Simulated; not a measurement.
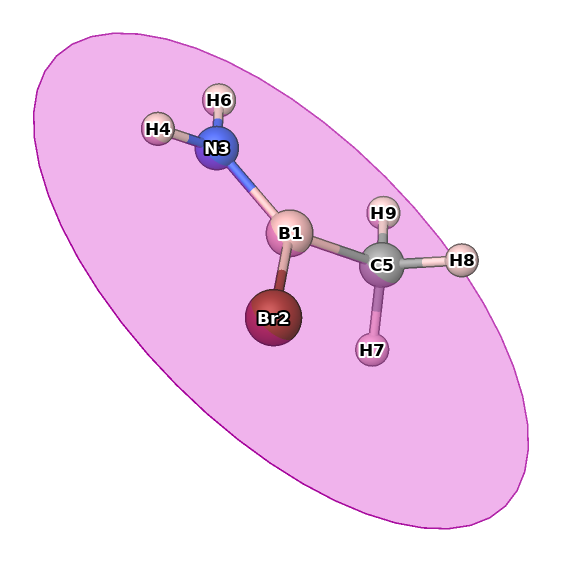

A disc through the centre of mass is drawn in. Depth is shown by fading: the farther an atom, the more it takes the colour of the background. The computed structure is the end point of a PBE0-D4/def2-TZVP optimisation.

> Is the plane of the disc a mirror plane of the structure?

Yes. The reflection leaves B1, Br2, N3, H4, C5, H6, H9 in place and moves H7 ↔ H8. The point group is Cs.

Run time: the PBE0-D4/def2-TZVP run behind this (9 atoms in its input) took 29 s (wall time) on 4 threads of Arm Neoverse V1. The host was shared with other jobs. The program was a development build.
